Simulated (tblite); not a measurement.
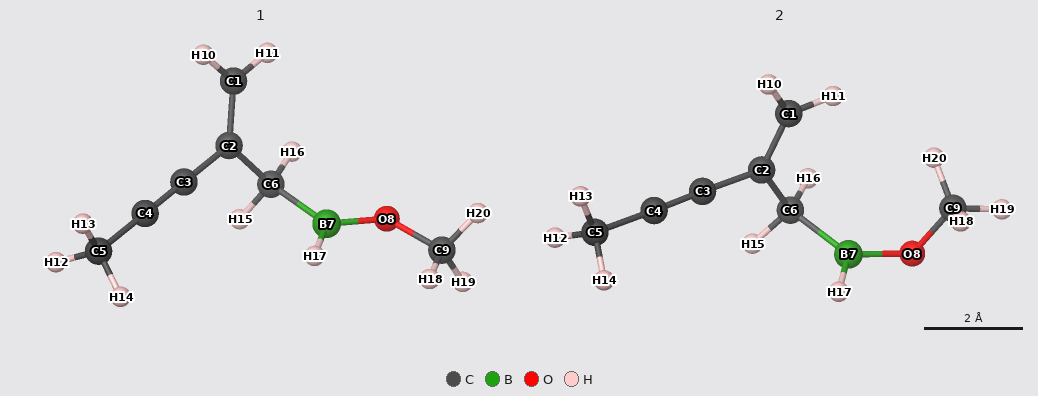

Two geometries of C$_{7}$H$_{11}$BO, drawn at one scale. One is the start of a relaxation, the other its converged end. A ball-and-stick model, seen at a tilt.

Theory: GFN2-xTB geometry optimisation, gas phase in tblite 0.8.0. 

Question: Which of the two is the end point?

Answer: Structure 1 is the relaxed one. Over 164 geometry steps the energy falls by 1.077 eV. H20 moves most after the best rigid fit: 1.82 Å. Largest moves by element: H 1.82 Å, C 1.09 Å, O 0.81 Å, B 0.66 Å. Some distances before and after: B7–O8 1.465 → 1.327 Å, C2–C3 1.454 → 1.418 Å, C5–H12 1.113 → 1.091 Å, C4–C5 1.462 → 1.446 Å. Among the angles between lasting bonds that change: B7–O8–C9 108.9° → 125.1°, C3–C2–C6 120.3° → 115.9°, C6–B7–O8 120.4° → 116.9°. Among other motions, groups turn about B7–O8 by about 90°, O8–C9 by about 60°, C2–C6 by about 25°.

Run time: the GFN2-xTB geometry optimisation behind this (20 atoms in its input) took 2 s on one thread of Arm Neoverse N1, with a peak memory of 0.18 GiB. The host was shared, so the time is rough.
